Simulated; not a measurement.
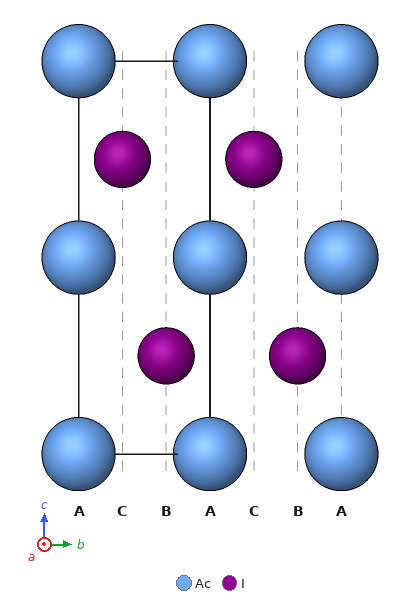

The picture looks along a close-packed row of the hexagonal mesh; c points upwards. The dashed lines mark the three columns A (0, 0), B (1/3, 2/3) and C (2/3, 1/3). The sequence starts with the first layer at or above the cell's origin.

AcI. Coordinates: the end point of a relaxation at fixed volume with DFT PBE, scalar-relativistic, plane waves, PAW; the starting structure was generated, so it need not be a known form of this composition.

**Read off the stacking sequence over one period.**

Ac(A) – I(B) – Ac(A) – I(C) (four layers in 10.53 Å).

**How are the I layers alone stacked?**

I layers alone: BC, the hexagonal type.

**Which positions between or in the I layers do the other atoms fill?**

Ac: two octahedral sites (per hexagonal cell).

Run time: the PBE fixed-volume relaxation behind this (4 atoms in its input) took 31 s of wall time on 2 threads (processor not recorded). The program was a development build.
